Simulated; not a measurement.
# GeSO (1T monolayer (Janus)): the gap up the ladder of methods, part 2 of 2

Wanted: a ladder of band gaps for GeSO (1T monolayer (Janus)), cheapest first.

Density functionals, hybrids and G0W0, plane waves, PAW. Known limits of the many-body steps: not at the basis limit; coarse mesh for a sheet; no spin-orbit coupling.

So far. Step 5 (HSE06 on the 6×6×1 mesh): The gap stands +1.09 eV against LDA. Step 6 (PBE0 on the 6×6×1 mesh): The gap stands +1.80 eV against LDA.

In doubt: masses and optical values from hybrid runs of this build are listed as unsure (step 8), which bears on the screening that GW takes from such a start.

## Step 7: G0W0@LDA, 6×6×1 mesh, 457 empty bands, screening to 90 eV, PAW set soft_1 files

G0W0 replaces the xc potential by the self-energy, built once from these orbitals. Only a window of levels is corrected, while the sums run over the empty bands that the input names. This step takes PAW set soft_1 files.

This step: G0W0 on LDA, plane waves, PAW; PAW set soft_1.

File input.yaml:

```yaml
crystal:
  lattice:
    - [3.1242280959, 0.0, 0.0]
    - [-1.5621140479, 2.7056608982, 0.0]
    - [0.0, 0.0, 27.9]
  atoms:
    - { symbol: Ge, position: [0.0, 0.0, 0.5092491062] }
    - { symbol: O, position: [0.3333333333, 0.6666666667, 0.5417298871] }
    - { symbol: S, position: [0.6666666667, 0.3333333333, 0.4582701129] }
  periodic: [true, true, false]
kpoints:
  mp_grid: { grid: [6, 6, 1] }
hamiltonian:
  xc: lda
  pseudopotentials: { kind: paw, paw: { folder: soft_1 }, xc_functional: pbe }
scf:
  occupations: { method: fixed }
  convergence: { dr2_threshold: 1.0e-10 }
gw:
  n_empty_bands: 457
  ecut_chi: 90.0
  qp_bands: [v2, c2]
  qp_kpoints: band_edges
  screening: { model: contour_deformation }
```

Run with:

```bash
$ dft run input.yaml --threads 4 --pin off --max-ram 17510MiB --backend cpu --events-out ev --progress --plain --runs-dir out
```

Numbers of over 12 decimals in the logs are rounded to 6 here.

Log:

```text
[...]
Crystal: 3 atoms, lattice volume = 235.842 Å³
Basis set: ecut = 420 eV, 4569 PW (Γ)
Bands: 17, of which v1, the nominal top of the filled ones, is band 13 counted from 1 (12 counted from 0)
Symmetry: 6 space group operations
[...]
k-points: 7 of 36 (time reversal used)
[...]
2    12     -8.1123   -22.3997     3.9683   -18.1115  0.5803    -8.5034    -8.4322  root ?
[...]
6    12     -8.4780   -23.2534     4.5229   -18.4228  0.5735    -8.8486    -8.7857  root ?
     6    13     -7.8250   -20.2471     2.7888   -17.1305  0.5904    -8.2331    -8.1529  root ?
     6    14     -3.7688   -12.9227    -3.7629   -18.0696  0.5991    -2.7301    -2.3849  root ?
     6    15     -0.6089    -9.0081    -4.1828   -14.4090  0.6384     0.2575     0.6093  root ?
[key lines of the parts left out:]
SCF converged after 12 iterations
Free energy (F): -5639.820503 eV
Fermi energy:    -6.071239 eV
```

It took 3.6 min on 4 threads of Arm Neoverse V1, shared host; peak memory 3.7 GiB; 14 min of CPU time.

Numbers from this step:

| Item | Value |
| --- | --- |
| bands summed | 470 |
| plane waves in the screening matrix | 493 |
| G0W0 gap on the mesh | 1.917 eV |
| k of the valence top | 0, 0, 0 |
| k of the conduction bottom | 0, 0, 0 |
| starting gap on the mesh | 0.4532 eV |
| least direct G0W0 gap on the computed points | 1.917 eV |

The gap on the mesh goes from 0.45 eV to 1.92 eV, a correction of +1.46 eV. The program marks an edge row as in doubt. Between the two edge states, bare exchange in place of the xc potential would open the gap by 6.47 eV, and correlation takes back 5.00 eV.

## Step 8: G0W0@HSE06, 6×6×1 mesh, 212 empty bands, screening to 54 eV, PAW set soft_1 files

One-shot GW remembers its start. Another functional's orbitals and levels show by how much. Bands and cutoff are not those of the step before, so part of the change comes from them.

This step: G0W0 on HSE06, plane waves, PAW; PAW set soft_1.

input.yaml, the sections that differ from step 7:

```yaml
hamiltonian:
  xc: hse06
  pseudopotentials: { kind: paw, paw: { folder: soft_1 } }
scf:
  occupations: { method: fixed }
gw:
  n_empty_bands: 212
  ecut_chi: 54.0
  qp_bands: [v2, c2]
  qp_kpoints: band_edges
  screening: { model: contour_deformation }
# crystal, kpoints: as in step 7
```

Log:

```text
[...]
Crystal: 3 atoms, lattice volume = 235.842 Å³
Basis set: ecut = 420 eV, 4569 PW (Γ)
Bands: 17, of which v1, the nominal top of the filled ones, is band 13 counted from 1 (12 counted from 0)
Symmetry: 6 space group operations
[...]
k-points: 7 of 36 (time reversal used)
[...]
1    15     -0.7462    -7.9574    -3.3638   -12.1786  0.8098     0.1292     0.1112  root
[...]
3    15     -0.3251    -8.3943    -3.7024   -12.9946  0.8078     0.5920     0.5728  root
     6    12     -9.3261   -22.9824     3.7920   -19.2050  0.7478    -9.3114    -9.3114  root
     6    13     -8.3697   -20.2464     2.4382   -17.6418  0.7775    -8.5366    -8.5361  root
     6    14     -2.8299   -12.2472    -3.1892   -16.6768  0.7908    -1.5349    -1.5896  root ?
     6    15      0.3156    -8.4404    -3.6276   -12.9775  0.7974     1.2337     1.2251  root
[key lines of the parts left out:]
Free energy (F): -5764.784700 eV
Fermi energy:    -6.432090 eV
```

It took 2.6 min on 4 threads; peak memory 2.7 GiB.

This step gave:

* bands summed: 225
* plane waves in the screening matrix: 195
* G0W0 gap on the mesh: 2.599 eV
* k of the valence top: 0, 0, 0
* k of the conduction bottom: 0, 0, 0
* starting gap on the mesh: 1.553 eV
* least direct G0W0 gap on the computed points: 2.599 eV

Against the run with 6×6×1 mesh, 457 empty bands, screening to 90 eV, PAW set soft_1 files on LDA, the gap moves by +0.68 eV, while the start moved by +1.10 eV.

## Step 9: All levels together

Times are wall times on 4 threads of Arm Neoverse V1, shared host, good to a factor of about two. G0W0 rows are gaps on the mesh, lowered by the amount that the mesh misses the start's edges, a rough step that assumes the same correction there, and left as they are where G0W0 moved an edge. Each GW time includes its own self-consistent start, and the row with a band path holds that path's cost.

```csv
level,mesh,"empty bands, cutoff",gap (eV),least direct gap (eV),time
LDA,9×9×1,-,0.46,0.46,4 s
LDA+SOC,9×9×1,-,0.42,0.42,23 s
r2SCAN,9×9×1,-,0.97,0.97,6.5 s
HSE06,6×6×1,-,1.55,1.55,40 s
PBE0,6×6×1,-,2.26,2.26,38 s
G0W0@LDA,6×6×1,"457, 90 eV",1.92,-,3.6 min
G0W0@HSE06,6×6×1,"212, 54 eV",2.60,-,2.6 min
```

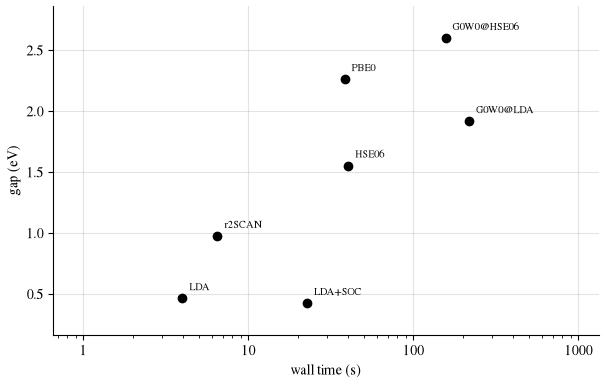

Gap against wall time for each level.

## Step 10: Results

```
LDA              : 0.46 eV
LDA+SOC          : 0.42 eV
r2SCAN           : 0.97 eV
HSE06            : 1.55 eV
PBE0             : 2.26 eV
G0W0@LDA         : 1.92 eV (470 bands)
G0W0@HSE06       : 2.60 eV (225 bands)
how G0W0 is read : gap on the mesh, lowered by the amount that the mesh misses the start's edges, a rough step that assumes the same correction there
known limits     : not at the basis limit; coarse mesh for a sheet; no spin-orbit coupling
```

What this shows: No functional comes within 0.25 eV of G0W0@LDA. Of the functionals, PBE0 lies nearest G0W0@LDA (+0.34 eV), at 0.18 times its time; HSE06 is about as near. The G0W0 values span 0.68 eV over their starting points, which themselves span 1.10 eV; the highest and lowest are at different counts of bands, so the spread is not like for like. PBE0 lies 0.71 eV above HSE06, from the long-range exchange that HSE06 screens away. Spin-orbit coupling changes the LDA gap by −0.04 eV; only rows marked SOC hold it. The G0W0 rows differ in bands and cutoff, so their differences hold a basis part of either sign. Bands and cutoff are finite, so the gap is not at the basis limit. The miss can reach some tenths of an eV and take either sign; the mesh is an error of its own. The mesh in the plane is coarse for a sheet; gap and any exciton binding can still move on denser ones. The program marks a band-edge row as in doubt, so the gap is less sure than its digits.

[Paths, hosts, dates, memory and timing lines, banners, echoed tables and standing remarks are left out of the program output.]

[Logs are printed without paths, hosts, clocks, repeated set-up lines and the standing remarks that a program may print on its own settings, such as how far it seeks lower states.]

[Runs of the session that timed out or met a known fault of the program may be left out.]

[Cells called generated may have been cut or substituted from an entry of the Crystallography Open Database or the Materials Project.]

[Hosts, paths, dates, database ids (printed as entryN), source tags and the programs' standing remarks are cut or masked in the printed files.]
